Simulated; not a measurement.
# Cs2Rh3: a trial structure relaxed

Aim: relax a trial structure of Cs2Rh3 and see where it ends.

Method: DFT PBE, scalar-relativistic, plane waves, PAW.

**1. Starting point**

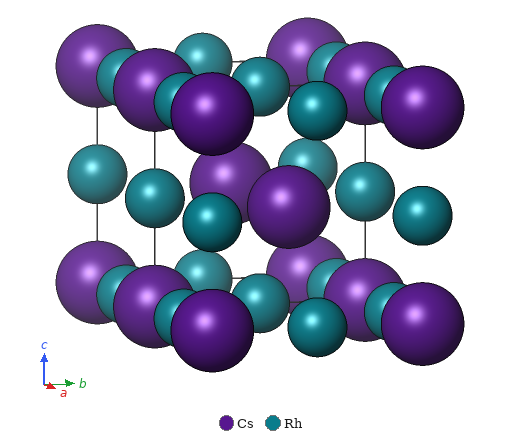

The starting structure, seen slightly off an axis (caesium purple, rhodium blue). 2×1×1 cells are drawn. Atoms on the faces are drawn again on the opposite ones.

Coordinates:

```cif
data_structure
_symmetry_space_group_name_H-M 'P 1'
_symmetry_Int_Tables_number 1
_cell_length_a 5.6401
_cell_length_b 5.6401
_cell_length_c 5.6401
_cell_angle_alpha 90.000
_cell_angle_beta 90.000
_cell_angle_gamma 90.000
_cell_volume 179.41
loop_
_atom_site_label
_atom_site_type_symbol
_atom_site_fract_x
_atom_site_fract_y
_atom_site_fract_z
_atom_site_occupancy
Cs1 Cs 0.50000 0.50000 0.50000 1
Cs2 Cs 0.00000 0.00000 0.00000 1
Rh1 Rh 0.50000 0.00000 0.00000 1
Rh2 Rh 0.00000 0.50000 0.00000 1
Rh3 Rh 0.00000 0.00000 0.50000 1
```

The cell is invented: random cell by space group and Wyckoff sites (Pm-3m, No. 221). Its size is a rough estimate.

**2. Probe: one point on a coarse mesh**

Input file input.yaml:

```yaml
crystal:
  lattice:
    - [5.64009232, 0.0, 0.0]
    - [0.0, 5.64009232, 0.0]
    - [0.0, 0.0, 5.64009232]
  atoms:
    - { symbol: Cs, position: [0.5, 0.5, 0.5] }
    - { symbol: Cs, position: [0.0, 0.0, 0.0] }
    - { symbol: Rh, position: [0.5, 0.0, 0.0] }
    - { symbol: Rh, position: [0.0, 0.5, 0.0] }
    - { symbol: Rh, position: [0.0, 0.0, 0.5] }
basis:
  ecutwfc: 420
kpoints:
  mp_grid: { grid: [4, 4, 4] }
hamiltonian:
  xc: pbe
scf:
  occupations: { method: gaussian, width: 0.1 }
  lower_state_search: "off"
output:
  forces: true
  stress: true
  eigenvalues: true
```

Command:

```
$ dft run input.yaml --threads 1 --pin off --max-ram 2560MiB --backend cpu --events-out ev --progress --plain --runs-dir out
```

The log of the run, shortened:

```text
Warning: RAYON_NUM_THREADS=1 ignored (pool sized by the plan → 1); use --threads N
[...]
Pseudopotentials: kind: paw
Pseudopotential: Cs, paw, valence charge 9, recommended cutoff 420 eV (normal), Cs.paw
Pseudopotential: Rh, paw, valence charge 17, recommended cutoff 420 eV (normal), Rh.paw
Functional definition: PBE
[...]
Crystal: 5 atoms, lattice volume = 179.415 Å³
Basis set: ecut = 420 eV, 3431 PW (Γ), exchange–correlation on 80×80×80 points (8 copies of the dense FFT grid, shifted against one another)
Bands: 42, of which v1, the nominal top of the filled ones, is band 35 counted from 1 (34 counted from 0)
Symmetry: 48 space group operations
Space group: Pm-3m (ITA 221), of the structure as read, at distance tolerance 5.6e-5 Å
[...]
SCF converged after 9 iterations
Free energy (F): -30540.729697 eV
[...]
E sigma→0 (E₀):  -30540.684543 eV
Entropy (-TS):   -0.090307 eV (-18.061 meV/atom)
Fermi energy:    6.882937 eV
[...]
--- Forces (eV/Å), atoms counted from 1 ---
  atom   1  Cs     0.00000000    -0.00000000     0.00000000
  atom   2  Cs    -0.00000000     0.00000000     0.00000000
  atom   3  Rh     0.00000000    -0.00000000     0.00000000
  atom   4  Rh     0.00000000    -0.00000000     0.00000000
  atom   5  Rh     0.00000000     0.00000000    -0.00000000
[...]
--- Stress (GPa, compression-positive) ---
       -4.642673       0.000000       0.000000
        0.000000      -4.642673       0.000000
        0.000000       0.000000      -4.642673
  P = ⅓ Tr σ = -4.6427 GPa (-46.427 kbar)
--- Band table (eV; the first three rows and the last of 10) ---
[...]
```

It took 3.4 s on 1 thread of Intel Xeon Platinum 8488C (Sapphire Rapids), shared host; peak memory 0.46 GiB.

Read-out: pressure -4.6 GPa, largest force 0.00 eV/Å, gap on this mesh none (metal). A cheap, loose relaxation comes first.

(Part 1 of 3 ends here.)
